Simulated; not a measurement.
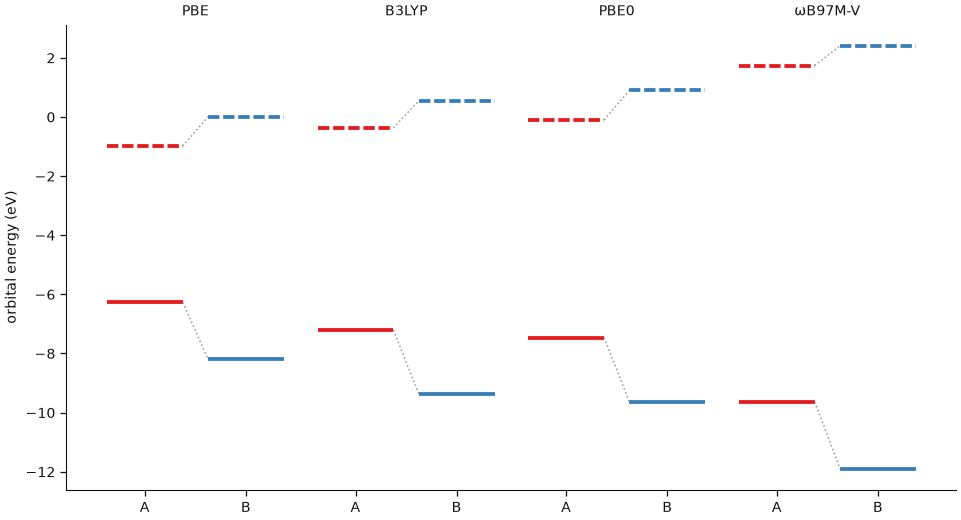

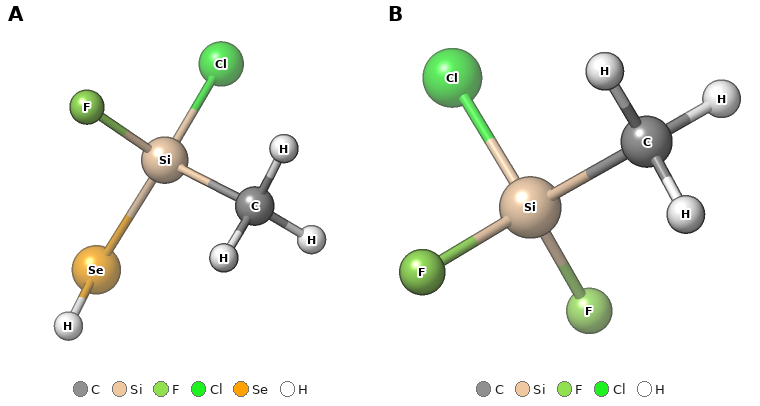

One change: A, CH₄ClFSeSi (SMILES C[Si@@](F)(Cl)[SeH]), becomes B, CH₃ClF₂Si (SMILES C[Si](F)(F)Cl). SeH on Si is replaced by F. HOMO (solid) and LUMO (dashed) computed in def2-TZVPP at PBE0-D4/def2-TZVP geometries, both minima by their frequencies, gas phase. Empty levels above zero depend strongly on the basis.

### What does the change do to HOMO and LUMO?

PBE: the HOMO falls by 1.91 eV, the LUMO rises by 0.99 eV, and the separation goes from 5.29 to 8.20 eV. B3LYP: the HOMO falls by 2.15 eV, the LUMO rises by 0.91 eV, and the separation goes from 6.84 to 9.91 eV. PBE0: the HOMO falls by 2.17 eV, the LUMO rises by 1.00 eV, and the separation goes from 7.36 to 10.54 eV. ωB97M-V: the HOMO falls by 2.26 eV, the LUMO rises by 0.67 eV, and the separation goes from 11.38 to 14.31 eV.

### Do the functionals agree on the effect?

They agree on the direction for both levels; the HOMO shift lies between −2.26 and −1.91 eV and the LUMO shift between 0.67 and 1.00 eV, while the separations themselves differ by up to 6.1 eV between functionals.
